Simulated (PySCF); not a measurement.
Run report: TaBr₂O₂ (charge −1), single-point calculation

System: TaBr₂O₂, charge −1.
Method: RKS PBE, Ta def2-SVP with ECP60, O def2-SVP, Br def2-SVP; non-relativistic Hamiltonian with a scalar-relativistic core potential; density fitting (PySCF 2.14.0).

It belongs to a series of runs on one base structure; here: the relaxed geometry in its symmetry frame.

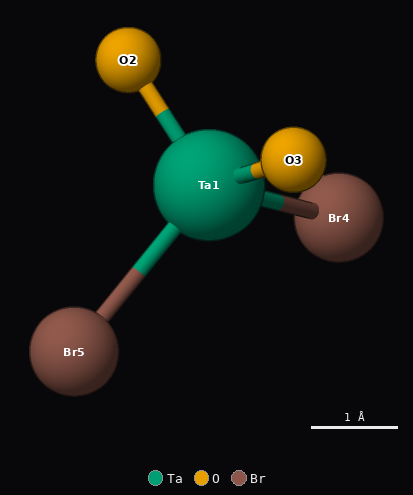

**Figure 1.** The input geometry (ball-and-stick view, seen at a tilt; atoms are numbered from 1 in the order of the input). Sticks mark near contacts. Bond lengths as drawn: Br–Ta 2.56 Å and O–Ta 1.77 Å.

**Key numbers**

- outcome: converged
- total energy: −5354.511396 hartree
- HOMO: −1.71 eV
- LUMO: 2.24 eV
- hardware: 2 threads of Arm Neoverse V1, 24 GiB of memory available, shared host
- wall time: 6.6 s (CPU time 13 s)
- peak memory: 0.65 GiB

**The input**
```python
mol = gto.M(atom='''
Ta    -0.00000     0.00000     0.50693
O      0.99944     0.99944     1.56909
O     -0.99944    -0.99944     1.56909
Br     1.51459    -1.51459    -0.89918
Br    -1.51459     1.51459    -0.89918''',
    basis={'Ta': 'def2-SVP', 'O': 'def2-SVP', 'Br': 'def2-SVP'},
    ecp={'Ta': 'def2-SVP'},
    charge=-1, spin=0)
mf = dft.RKS(mol, xc='PBE')
mf.grids.atom_grid = (50, 194)  # f atoms: at least (60, 302), unpruned
mf = mf.density_fit()  # Ta def2-universal-JKFIT, O def2-universal-JKFIT, Br def2-universal-JKFIT
mf.conv_tol = 1e-08; mf.max_cycle = 55
mf.kernel(dm0)
```

The script is an equivalent of the set-up of the self-consistent field. The run itself was carried out by a driver, which started from the orbitals of the step before it where there was one and computed the further properties.

Command:
```bash
OMP_NUM_THREADS=2 python <driver script>
```

**Output**
```
init E= -5424.98278519636
  HOMO = 0.0739423998650892  LUMO = 0.111550366213991  gap/eV = 1.02336
cycle= 1 E= -5347.99372460137  delta_E=   77  |g|= 7.03  |ddm|= 5.36
  HOMO = -0.0045573211756863  LUMO = 0.000587051930467703  gap/eV = 0.13999
cycle= 2 E= -5282.38823164259  delta_E= 65.6  |g|= 10.7  |ddm|= 20.2
  HOMO = -0.136253994287314  LUMO = -0.0552394802251395  gap/eV = 2.20452
cycle= 3 E= -5325.72652645698  delta_E= -43.3  |g|= 7.97  |ddm|= 20.7
  HOMO = 0.016135210837801  LUMO = 0.0621320430975965  gap/eV = 1.25164
cycle= 4 E= -5352.12338116054  delta_E= -26.4  |g|= 3.12  |ddm|= 7.84
  HOMO = -0.000634874768181137  LUMO = 0.0163026489153111  gap/eV = 0.46089
cycle= 5 E= -5342.93445365711  delta_E= 9.19  |g|= 6.11  |ddm|= 8.02
  HOMO = -0.0197729219840657  LUMO = 0.0973178738818492  gap/eV = 3.18620
cycle= 6 E= -5353.79852912516  delta_E= -10.9  |g|= 1.65  |ddm|= 7.37
  HOMO = -0.0885931874193143  LUMO = 0.0717032599846291  gap/eV = 4.36189
cycle= 7 E= -5354.19662006116  delta_E= -0.398  |g|= 1.17  |ddm|= 1.05
  HOMO = -0.0822091258582501  LUMO = 0.115401095238053  gap/eV = 5.37725
cycle= 8 E= -5354.35682382895  delta_E= -0.16  |g|= 0.833  |ddm|= 0.744
  HOMO = -0.0817066784559969  LUMO = 0.0929640324612749  gap/eV = 4.75303
cycle= 9 E= -5354.48227508194  delta_E= -0.125  |g|= 0.348  |ddm|= 0.418
  HOMO = -0.0604132190573564  LUMO = 0.0832213990662327  gap/eV = 3.90850
cycle= 10 E= -5354.50938584035  delta_E= -0.0271  |g|= 0.0768  |ddm|= 0.368
  HOMO = -0.0608511204401173  LUMO = 0.0834741555139185  gap/eV = 3.92729
cycle= 11 E= -5354.51128137384  delta_E= -0.0019  |g|= 0.018  |ddm|= 0.0947
  HOMO = -0.0619966700605814  LUMO = 0.0827687697502052  gap/eV = 3.93927
cycle= 12 E= -5354.51138619125  delta_E= -0.000105  |g|= 0.00584  |ddm|= 0.0219
  HOMO = -0.0628653527912736  LUMO = 0.0824829773597044  gap/eV = 3.95513
cycle= 13 E= -5354.51139519048  delta_E= -9e-06  |g|= 0.00196  |ddm|= 0.0072
  HOMO = -0.0627925525709022  LUMO = 0.0825086730200937  gap/eV = 3.95385
cycle= 14 E= -5354.51139589295  delta_E= -7.02e-07  |g|= 0.000652  |ddm|= 0.00127
  HOMO = -0.0627641010869114  LUMO = 0.0824970501770107  gap/eV = 3.95276
cycle= 15 E= -5354.51139598501  delta_E= -9.21e-08  |g|= 9.49e-05  |ddm|= 0.00044
  HOMO = -0.0627595106493545  LUMO = 0.082496000749023  gap/eV = 3.95260
cycle= 16 E= -5354.51139598685  delta_E= -1.84e-09  |g|= 7.31e-06  |ddm|= 6.37e-05
  HOMO = -0.0627591923587799  LUMO = 0.0824943877022369  gap/eV = 3.95255
```

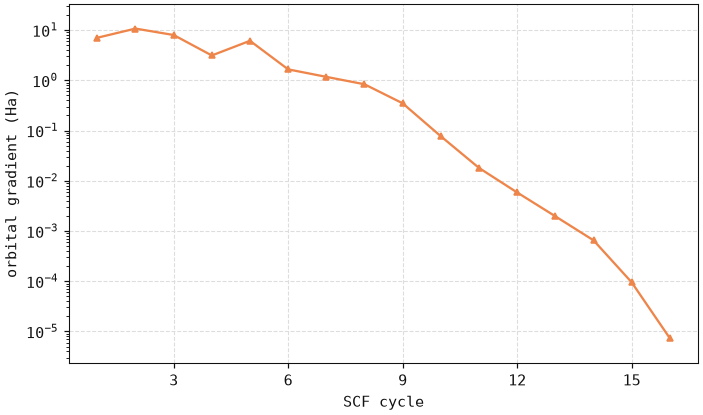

**Figure 2.** Convergence of the self-consistent field: orbital gradient against the SCF cycle. The residual falls almost steadily, with no more than small rises.

```
Extra cycle  E= -5354.51139598673  delta_E= 1.18e-10  |g|= 2.52e-05  |ddm|= 2.56e-05
converged SCF energy = -5354.51139598673
```

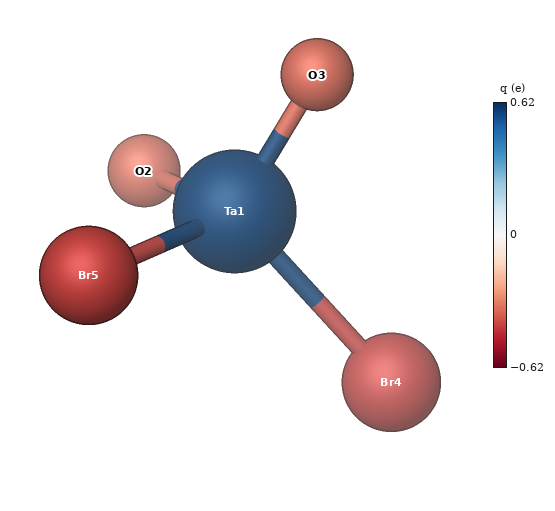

**Figure 3.** Mulliken charges, as the colour of each atom (ball-and-stick view, seen at a tilt; atoms are numbered from 1 in the order of the input). By element: Ta +0.59, O −0.37 and Br −0.42 e.
